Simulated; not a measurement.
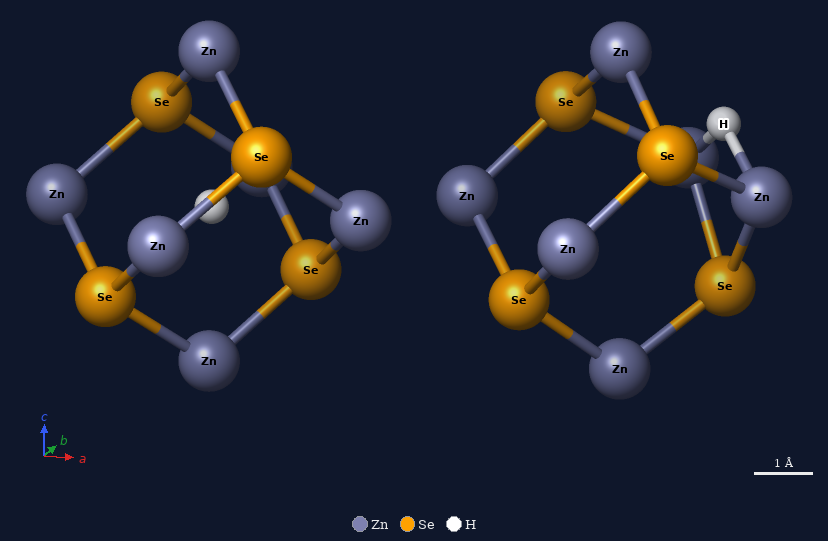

Two geometries of a defect cell of composition Zn₃₂Se₃₂H (cell charge −1), drawn at one scale. One is the start of a relaxation, the other its converged end. Style: ball-and-stick. Shown: the atoms within 4.2 Å of the atom that moves most (axes of the cell of the calculation (origin shifted)), slightly off an axis.

Level of theory: DFT, PBEsol, PAW, plane waves. (plane-wave cutoff 420 eV; k-point mesh 1 × 1 × 1; mesh shifted by (0.25, 0.25, 0.25); no spin polarisation; atoms relaxed in a fixed cell; force threshold 0.03 eV/Å; at most 80 steps)

Q: Which of the two is the end point?

A: The right one is the relaxed one. The largest move is that of the H atom, 2.29 Å along [1 1 1]. Largest moves by element: H 2.29 Å, Zn 0.59 Å, Se 0.29 Å. The lattice vectors keep their values. Some distances before and after: H–Zn 2.788 → 1.752 Å, H–Zn 2.750 → 1.760 Å, Se–Zn 2.372 → 2.443 Å, Se–Zn 2.472 → 2.416 Å. New bonds form: H–Zn (2.75 → 1.76 Å), H–Zn (2.79 → 1.75 Å). The energy falls by 1.769 eV per cell of the calculation in 15 geometry steps. The largest force component goes from 0.59 to 0.019 eV/Å. Cost: 24 s on 1 × NVIDIA GB300 Max-Q with 8 threads of Arm Neoverse-V2, peak memory 2.3 GiB.

Limits of the set-up: the cell is charged, on a uniform background, and energies carry no finite-size correction.
